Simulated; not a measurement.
**Molecular dynamics of AlNH3Cl3 (part 3 of 4)**

The same run, continued: AlNH3Cl3; UKS PBE/6-31G. It belongs to a series of runs on one base structure; here: dynamics from the start.

Geometry of the input (Å):
```
Al -0.9026  0.4974  -0.5775
N  0.4518  -0.9452  0.4702
Cl -0.8263  0.1396  -2.5598
Cl -2.3580  1.0330  0.7113
H  1.1087  0.2169  0.4939
Cl 1.1906  1.9135  0.0465
H  0.3038  -1.2371  1.4258
H  1.0321  -1.6179  -0.0103
```

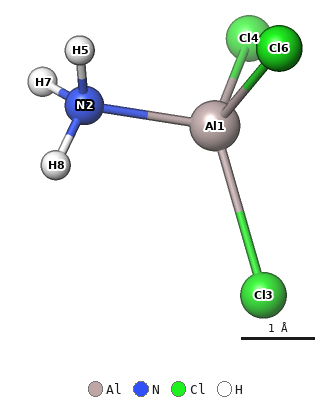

The geometry at step 62 of the log (ball-and-stick view, seen at a tilt; atoms are numbered from 1 in the order of the input).

### Trajectory as extended XYZ, continued
```
8
Properties=species:S:1:pos:R:3:forces:R:3 step=25 time_fs=12.5 energy=-45684.14286 temperature=1484.8
Al   -0.8499    0.4385   -0.5148    3.5241   0.2017   0.6807
N     0.3978   -0.9466    0.5027    1.8092  -0.0713   0.4713
Cl   -0.8264    0.1438   -2.6373   -0.1982  -0.2762  -0.6557
Cl   -2.4054    1.0388    0.7454   -1.3622   0.2734   0.8669
H     1.2863   -0.0936    0.8164   -2.7781  -2.1980  -0.7586
Cl    1.2277    1.9684    0.0261   -1.0589  -0.9864  -0.1835
H    -0.0330   -1.5393    1.3115    0.8385   1.6005  -1.0783
H     0.8968   -1.6933   -0.1072   -0.7745   1.4563   0.6572
8
Properties=species:S:1:pos:R:3:forces:R:3 step=28 time_fs=14.0 energy=-45684.24760 temperature=1619.8
Al   -0.8280    0.4314   -0.5038    3.0432   0.5232   0.5318
N     0.3913   -0.9398    0.5098    1.4357  -1.0279  -0.1248
Cl   -0.8270    0.1432   -2.6509   -0.1905  -0.2490  -0.3174
Cl   -2.4168    1.0410    0.7537   -1.0171   0.1297   0.5859
H     1.2770   -0.1345    0.8021   -2.7094  -2.1143  -0.3944
Cl    1.2288    1.9729    0.0229   -1.0806  -1.0376  -0.2012
H    -0.0925   -1.5984    1.2442    1.0753   2.0739  -0.6384
H     0.8522   -1.7057   -0.1151   -0.5566   1.7019   0.5584
8
Properties=species:S:1:pos:R:3:forces:R:3 step=31 time_fs=15.5 energy=-45684.61735 temperature=2090.5
Al   -0.8037    0.4247   -0.4924    2.5251   1.0163   0.3300
N     0.3870   -0.9345    0.5167    0.3469  -1.3672  -0.9681
Cl   -0.8276    0.1424   -2.6647   -0.1769  -0.2454   0.0087
Cl   -2.4288    1.0432    0.7622   -0.6744  -0.0294   0.3222
H     1.2105   -0.2200    0.7799   -1.7607  -1.4073   0.3227
Cl    1.2292    1.9767    0.0195   -1.1655  -1.0281  -0.2657
H    -0.1296   -1.6138    1.1642    0.8390   1.9027   0.3965
H     0.7963   -1.6828   -0.1120    0.0665   1.1584  -0.1463
8
Properties=species:S:1:pos:R:3:forces:R:3 step=34 time_fs=17.0 energy=-45684.64239 temperature=2115.8
Al   -0.7773    0.4188   -0.4807    1.9839   1.5990   0.0983
N     0.3829   -0.9314    0.5220   -3.1332  -2.6968  -2.6309
Cl   -0.8284    0.1414   -2.6784   -0.1539  -0.2513   0.3178
Cl   -2.4413    1.0454    0.7710   -0.3414  -0.1855   0.0819
H     1.1108   -0.3319    0.7662    2.0386   1.6434   1.9716
Cl    1.2290    1.9799    0.0159   -1.2546  -1.0162  -0.3225
H    -0.1496   -1.5895    1.0933    0.0229   0.9332   1.7645
H     0.7421   -1.6360   -0.1128    0.8376  -0.0258  -1.2807
8
Properties=species:S:1:pos:R:3:forces:R:3 step=37 time_fs=18.5 energy=-45684.30080 temperature=1697.4
Al   -0.7494    0.4141   -0.4689    1.4645   2.1007  -0.0983
N     0.3739   -0.9326    0.5232   -6.0293  -3.6109  -4.5299
Cl   -0.8293    0.1403   -2.6920   -0.1185  -0.2469   0.6024
Cl   -2.4539    1.0475    0.7798   -0.0249  -0.3148  -0.1311
H     1.0570   -0.4073    0.7957    5.7750   4.4084   3.5642
Cl    1.2279    1.9824    0.0121   -1.2772  -1.0305  -0.3303
H    -0.1696   -1.5459    1.0598   -1.0018  -0.4556   2.7539
H     0.7052   -1.5892   -0.1403    1.2121  -0.8506  -1.8308
8
Properties=species:S:1:pos:R:3:forces:R:3 step=40 time_fs=20.0 energy=-45684.93021 temperature=2484.6
Al   -0.7203    0.4112   -0.4572    0.9719   2.4499  -0.2446
N     0.3567   -0.9386    0.5179   -0.9145  -0.1713  -2.5253
Cl   -0.8302    0.1390   -2.7052   -0.0725  -0.2260   0.8527
Cl   -2.4666    1.0494    0.7885    0.2642  -0.4080  -0.3120
H     1.1098   -0.4013    0.8937    0.9863   0.6925   1.1219
Cl    1.2261    1.9843    0.0082   -1.2213  -1.0268  -0.2968
H    -0.2091   -1.5104    1.0830   -0.8575  -0.7942   2.1438
H     0.6932   -1.5586   -0.2044    0.8435  -0.5160  -0.7398
8
Properties=species:S:1:pos:R:3:forces:R:3 step=42 time_fs=21.0 energy=-45684.98850 temperature=2563.8
Al   -0.7004    0.4103   -0.4495    0.6452   2.6373  -0.3321
N     0.3439   -0.9432    0.5119    1.2958   0.4887  -0.5783
Cl   -0.8309    0.1381   -2.7137   -0.0380  -0.2082   1.0008
Cl   -2.4750    1.0506    0.7943    0.4390  -0.4558  -0.4143
H     1.1653   -0.3826    0.9768   -1.6059  -1.0700  -0.7137
Cl    1.2245    1.9853    0.0054   -1.1636  -1.0198  -0.2598
H    -0.2461   -1.4958    1.1251    0.0440  -0.2944   0.8278
H     0.6959   -1.5450   -0.2576    0.3835  -0.0779   0.4695
8
Properties=species:S:1:pos:R:3:forces:R:3 step=45 time_fs=22.5 energy=-45684.51804 temperature=1967.0
Al   -0.6702    0.4108   -0.4382    0.1399   2.9114  -0.4887
N     0.3263   -0.9496    0.5024    2.0350   0.0207   1.4318
Cl   -0.8318    0.1366   -2.7260    0.0170  -0.1836   1.2004
Cl   -2.4873    1.0520    0.8026    0.6770  -0.5167  -0.5419
H     1.2177   -0.3746    1.0859   -2.8693  -1.7682  -2.1371
Cl    1.2215    1.9862    0.0012   -1.0836  -0.9992  -0.2108
H    -0.2980   -1.4779    1.1989    1.2486   0.3287  -1.0771
H     0.7056   -1.5255   -0.3262   -0.1647   0.2070   1.8232
8
Properties=species:S:1:pos:R:3:forces:R:3 step=48 time_fs=24.0 energy=-45684.19086 temperature=1548.7
Al   -0.6399    0.4136   -0.4273   -0.3695   3.2064  -0.7015
N     0.3118   -0.9559    0.4951    2.1310  -0.1533   2.6517
Cl   -0.8328    0.1350   -2.7375    0.0720  -0.1649   1.3790
Cl   -2.4992    1.0532    0.8107    0.8895  -0.5719  -0.6417
H     1.2101   -0.4036    1.1504   -2.9056  -1.7050  -2.6726
Cl    1.2178    1.9865   -0.0032   -1.0318  -0.9598  -0.1959
H    -0.3245   -1.4539    1.2511    1.5807   0.3390  -2.0433
H     0.7124   -1.5023   -0.3571   -0.3663   0.0094   2.2242
8
Properties=species:S:1:pos:R:3:forces:R:3 step=51 time_fs=25.5 energy=-45684.39445 temperature=1807.5
Al   -0.6099    0.4190   -0.4169   -0.8596   3.4861  -0.9717
N     0.3007   -0.9624    0.4919    2.0392   0.1614   3.2886
Cl   -0.8338    0.1333   -2.7482    0.1232  -0.1474   1.5399
Cl   -2.5106    1.0540    0.8183    1.0802  -0.6207  -0.7198
H     1.1409   -0.4688    1.1582   -2.2279  -1.2595  -2.5962
Cl    1.2134    1.9861   -0.0077   -0.9959  -0.9128  -0.2053
H    -0.3183   -1.4233    1.2608    1.0661  -0.1540  -2.0393
H     0.7118   -1.4794   -0.3416   -0.2253  -0.5532   1.7036
8
Properties=species:S:1:pos:R:3:forces:R:3 step=54 time_fs=27.0 energy=-45684.70302 temperature=2192.3
Al   -0.5805    0.4272   -0.4074   -1.3070   3.6462  -1.2696
N     0.2925   -0.9686    0.4936    0.6918   0.3021   2.0532
Cl   -0.8346    0.1315   -2.7580    0.1699  -0.1238   1.6810
Cl   -2.5213    1.0544    0.8255    1.2510  -0.6571  -0.7829
H     1.0265   -0.5594    1.1125    0.3285   0.2753  -0.8984
Cl    1.2085    1.9853   -0.0123   -0.9411  -0.8697  -0.2044
H    -0.2906   -1.3970    1.2284   -0.4025  -1.1738  -0.9320
H     0.7068   -1.4690   -0.2907    0.2094  -1.3992   0.3531
8
Properties=species:S:1:pos:R:3:forces:R:3 step=57 time_fs=28.5 energy=-45684.19443 temperature=1553.3
Al   -0.5522    0.4383   -0.3988   -1.6636   3.5968  -1.5197
N     0.2851   -0.9746    0.4979   -3.2974  -1.0499  -2.8956
Cl   -0.8354    0.1296   -2.7667    0.2118  -0.0918   1.7937
Cl   -2.5312    1.0544    0.8323    1.3968  -0.6766  -0.8333
H     0.9254   -0.6409    1.0533    5.8775   3.3553   3.7459
Cl    1.2030    1.9839   -0.0171   -0.8392  -0.8128  -0.1744
H    -0.2726   -1.3963    1.1772   -2.2686  -2.3227   0.8188
H     0.7063   -1.4883   -0.2323    0.5828  -1.9984  -0.9353
8
Properties=species:S:1:pos:R:3:forces:R:3 step=59 time_fs=29.5 energy=-45684.17680 temperature=1535.0
Al   -0.5341    0.4473   -0.3938   -1.8478   3.4483  -1.6356
N     0.2778   -0.9793    0.4989   -3.3843  -1.3742  -3.6823
Cl   -0.8358    0.1283   -2.7719    0.2364  -0.0655   1.8489
Cl   -2.5374    1.0542    0.8365    1.4765  -0.6786  -0.8583
H     0.9184   -0.6606    1.0503    6.2620   3.5085   4.3363
Cl    1.1990    1.9827   -0.0203   -0.7382  -0.7416  -0.1433
H    -0.2847   -1.4217    1.1501   -2.5084  -2.3118   1.1694
H     0.7124   -1.5242   -0.2026    0.5039  -1.7851  -1.0350
8
Properties=species:S:1:pos:R:3:forces:R:3 step=62 time_fs=31.0 energy=-45684.86606 temperature=2399.3
Al   -0.5082    0.4631   -0.3873   -2.0785   3.0815  -1.7391
N     0.2634   -0.9880    0.4966    1.2449  -1.1544   0.8208
Cl   -0.8363    0.1264   -2.7787    0.2689  -0.0195   1.9054
Cl   -2.5459    1.0536    0.8423    1.5719  -0.6668  -0.8850
H     1.0044   -0.6352    1.1116    0.4392   0.5079   0.0817
Cl    1.1927    1.9805   -0.0252   -0.5379  -0.5815  -0.0840
H    -0.3440   -1.4978    1.1276   -0.8161  -0.6660   0.0659
H     0.7292   -1.6073   -0.1745   -0.0924  -0.5012  -0.1658
8
Properties=species:S:1:pos:R:3:forces:R:3 step=65 time_fs=32.5 energy=-45684.55252 temperature=2008.8
Al   -0.4839    0.4814   -0.3823   -2.2881   2.5568  -1.7659
N     0.2506   -0.9987    0.4952    2.9375  -2.5227   2.8128
Cl   -0.8367    0.1244   -2.7844    0.2980   0.0283   1.9439
Cl   -2.5534    1.0525    0.8477    1.6483  -0.6450  -0.9060
H     1.1063   -0.5957    1.1799   -2.5897  -1.0753  -1.8633
Cl    1.1861    1.9779   -0.0302   -0.2912  -0.3883  -0.0091
H    -0.4211   -1.5881    1.1072    0.9494   1.1165  -0.8453
H     0.7441   -1.7010   -0.1503   -0.6641   0.9296   0.6329
8
Properties=species:S:1:pos:R:3:forces:R:3 step=68 time_fs=34.0 energy=-45684.08150 temperature=1407.6
Al   -0.4615    0.5017   -0.3787   -2.5132   1.9069  -1.7519
N     0.2421   -1.0132    0.4979    2.9677  -3.3458   2.8636
Cl   -0.8369    0.1225   -2.7889    0.3254   0.0742   1.9750
Cl   -2.5599    1.0510    0.8524    1.7152  -0.6197  -0.9235
H     1.1558   -0.5777    1.2105   -3.3359  -1.5443  -2.1142
Cl    1.1793    1.9751   -0.0351   -0.0132  -0.1668   0.0704
H    -0.4795   -1.6559    1.0700    1.6501   2.0006  -0.8479
H     0.7454   -1.7758   -0.1137   -0.7961   1.6950   0.7285
8
Properties=species:S:1:pos:R:3:forces:R:3 step=71 time_fs=35.5 energy=-45684.13260 temperature=1471.9
Al   -0.4411    0.5236   -0.3764   -2.7687   1.1793  -1.7349
N     0.2381   -1.0327    0.5050    2.6244  -2.8785   2.3475
Cl   -0.8368    0.1206   -2.7922    0.3509   0.1165   2.0031
Cl   -2.5654    1.0492    0.8567    1.7768  -0.5954  -0.9369
H     1.1346   -0.5924    1.1965   -3.2758  -1.6331  -1.7698
Cl    1.1725    1.9723   -0.0400    0.2871   0.0907   0.1451
H    -0.5037   -1.6818    1.0156    1.4558   2.0848  -0.2522
H     0.7304   -1.8154   -0.0623   -0.4504   1.6357   0.1981
8
Properties=species:S:1:pos:R:3:forces:R:3 step=74 time_fs=37.0 energy=-45684.52269 temperature=1965.2
Al   -0.4229    0.5464   -0.3756   -3.0677   0.4464  -1.7520
N     0.2382   -1.0566    0.5156    1.6995  -1.2901   1.0338
Cl   -0.8366    0.1188   -2.7943    0.3738   0.1558   2.0281
Cl   -2.5697    1.0470    0.8603    1.8340  -0.5739  -0.9457
H     1.0445   -0.6414    1.1457   -2.0482  -1.0992  -0.5094
Cl    1.1658    1.9694   -0.0449    0.6102   0.3833   0.2181
H    -0.4981   -1.6642    0.9564    0.2578   1.3160   0.7965
H     0.7064   -1.8213   -0.0075    0.3404   0.6617  -0.8693
8
Properties=species:S:1:pos:R:3:forces:R:3 step=76 time_fs=38.0 energy=-45684.52247 temperature=1957.9
Al   -0.4121    0.5619   -0.3759   -3.2820  -0.0099  -1.7809
N     0.2398   -1.0738    0.5237   -0.1017  -0.4511  -1.1825
Cl   -0.8363    0.1176   -2.7950    0.3872   0.1804   2.0419
Cl   -2.5720    1.0453    0.8624    1.8684  -0.5613  -0.9494
H     0.9588   -0.6877    1.1044    0.4725   0.2415   1.6722
Cl    1.1616    1.9677   -0.0480    0.8407   0.5933   0.2699
H    -0.4898   -1.6357    0.9250   -1.1343   0.3290   1.5988
H     0.6933   -1.8159    0.0201    0.9491  -0.3219  -1.6700
8
Properties=species:S:1:pos:R:3:forces:R:3 step=79 time_fs=39.5 energy=-45683.93808 temperature=1231.8
Al   -0.3982    0.5850   -0.3774   -3.5772  -0.6678  -1.7979
N     0.2413   -1.1004    0.5335   -3.9988  -1.1492  -5.8520
Cl   -0.8357    0.1159   -2.7950    0.4035   0.2154   2.0531
Cl   -2.5745    1.0425    0.8651    1.9078  -0.5422  -0.9508
H     0.8515   -0.7453    1.0837    5.4754   3.1415   6.1407
Cl    1.1557    1.9653   -0.0526    1.2112   0.9309   0.3541
H    -0.5014   -1.5899    0.9080   -2.6848  -0.8359   2.0962
H     0.6916   -1.8155    0.0305    1.2629  -1.0926  -2.0433
8
Properties=species:S:1:pos:R:3:forces:R:3 step=82 time_fs=41.0 energy=-45684.49635 temperature=1922.7
Al   -0.3872    0.6075   -0.3804   -3.8177  -1.3686  -1.7357
N     0.2376   -1.1284    0.5354   -1.3355   0.1913  -2.5510
Cl   -0.8348    0.1144   -2.7937    0.4139   0.2511   2.0462
Cl   -2.5758    1.0394    0.8671    1.9272  -0.5194  -0.9452
H     0.8444   -0.7459    1.1790    2.0295   0.9374   2.6628
Cl    1.1505    1.9636   -0.0570    1.6002   1.2937   0.4403
H    -0.5656   -1.5592    0.9332   -1.2975  -0.4577   0.9867
H     0.7151   -1.8359   -0.0005    0.4800  -0.3278  -0.9042
8
Properties=species:S:1:pos:R:3:forces:R:3 step=85 time_fs=42.5 energy=-45684.42552 temperature=1840.4
Al   -0.3792    0.6290   -0.3848   -4.0056  -2.0568  -1.5964
N     0.2316   -1.1562    0.5333    0.4775   1.2811   1.7219
Cl   -0.8337    0.1130   -2.7912    0.4186   0.2820   2.0255
Cl   -2.5759    1.0359    0.8686    1.9302  -0.4991  -0.9362
H     0.8833   -0.7254    1.3319   -1.3705  -1.4607  -1.7833
Cl    1.1463    1.9626   -0.0611    1.9677   1.6391   0.5195
H    -0.6561   -1.5381    0.9792    1.1489   0.1462  -0.5184
H     0.7487   -1.8631   -0.0504   -0.5669   0.6682   0.5674
8
Properties=species:S:1:pos:R:3:forces:R:3 step=88 time_fs=44.0 energy=-45683.78748 temperature=1028.2
Al   -0.3744    0.6488   -0.3904   -4.1656  -2.6096  -1.4567
N     0.2262   -1.1820    0.5335    0.3541   1.6892   3.0594
Cl   -0.8323    0.1118   -2.7874    0.4190   0.3054   2.0003
Cl   -2.5749    1.0322    0.8696    1.9271  -0.4835  -0.9296
H     0.8972   -0.7332    1.4514   -2.0281  -1.9752  -3.2744
Cl    1.1434    1.9627   -0.0648    2.2734   1.9199   0.5838
H    -0.7240   -1.5149    1.0151    2.3621   0.1561  -1.3533
H     0.7708   -1.8771   -0.0893   -1.1420   0.9977   1.3706
8
Properties=species:S:1:pos:R:3:forces:R:3 step=91 time_fs=45.5 energy=-45683.63420 temperature=831.3
Al   -0.3730    0.6666   -0.3973   -4.2932  -2.9675  -1.3550
N     0.2213   -1.2053    0.5384    0.1420   2.3359   3.5043
Cl   -0.8307    0.1108   -2.7824    0.4156   0.3228   1.9737
Cl   -2.5727    1.0281    0.8699    1.9235  -0.4640  -0.9313
H     0.8685   -0.7826    1.5019   -1.8549  -1.8404  -3.6237
Cl    1.1418    1.9639   -0.0683    2.4899   2.1067   0.6291
H    -0.7431   -1.4889    1.0229    2.3150  -0.1773  -1.5659
H     0.7692   -1.8705   -0.0999   -1.1379   0.6838   1.3688
8
Properties=species:S:1:pos:R:3:forces:R:3 step=93 time_fs=46.5 energy=-45683.88224 temperature=1147.1
Al   -0.3740    0.6771   -0.4025   -4.3446  -3.0882  -1.3014
N     0.2181   -1.2188    0.5446    0.1233   2.9074   3.5125
Cl   -0.8295    0.1103   -2.7784    0.4113   0.3311   1.9550
Cl   -2.5705    1.0253    0.8699    1.9208  -0.4463  -0.9390
H     0.8270   -0.8377    1.4928   -1.4346  -1.5112  -3.3928
Cl    1.1416    1.9654   -0.0703    2.5741   2.1698   0.6473
H    -0.7281   -1.4732    1.0097    1.5677  -0.5250  -1.3918
H     0.7546   -1.8576   -0.0907   -0.8180   0.1625   0.9102
8
Properties=species:S:1:pos:R:3:forces:R:3 step=96 time_fs=48.0 energy=-45684.28818 temperature=1657.3
Al   -0.3784    0.6908   -0.4111   -4.3333  -3.1093  -1.2057
N     0.2136   -1.2352    0.5583    0.0182   3.4725   1.6393
Cl   -0.8274    0.1096   -2.7715    0.4006   0.3362   1.9224
Cl   -2.5663    1.0208    0.8693    1.9119  -0.4168  -0.9589
H     0.7421   -0.9453    1.4219    0.3532  -0.2943  -1.1159
Cl    1.1425    1.9688   -0.0731    2.5986   2.1683   0.6526
H    -0.6825   -1.4605    0.9665   -0.9658  -1.2305  -0.5698
H     0.7197   -1.8376   -0.0631    0.0165  -0.9261  -0.3639
8
Properties=species:S:1:pos:R:3:forces:R:3 step=99 time_fs=49.5 energy=-45683.85892 temperature=1119.7
Al   -0.3862    0.7020   -0.4207   -4.1608  -3.0121  -1.0263
N     0.2089   -1.2465    0.5738   -2.1288   2.5103  -5.0113
Cl   -0.8251    0.1091   -2.7633    0.3820   0.3299   1.8753
Cl   -2.5610    1.0160    0.8681    1.8880  -0.3916  -0.9827
H     0.6695   -1.0573    1.3356    4.5211   1.7689   5.6225
Cl    1.1451    1.9735   -0.0755    2.4973   2.0645   0.6269
H    -0.6584   -1.4741    0.9112   -3.5903  -1.7266   0.2828
H     0.6848   -1.8368   -0.0430    0.5916  -1.5432  -1.3872
```

Run time: the PBE/6-31G dynamics run behind this (8 atoms in its input) needed 14 min of wall time on one thread of Arm Neoverse V1, with a peak memory of 0.14 GiB. Command: `dft run input.yaml --threads 1 --pin off --max-ram 2048MiB --backend cpu --events-out ev --progress --plain --runs-dir out`. The host was shared, so the time is rough. The program was a development build.
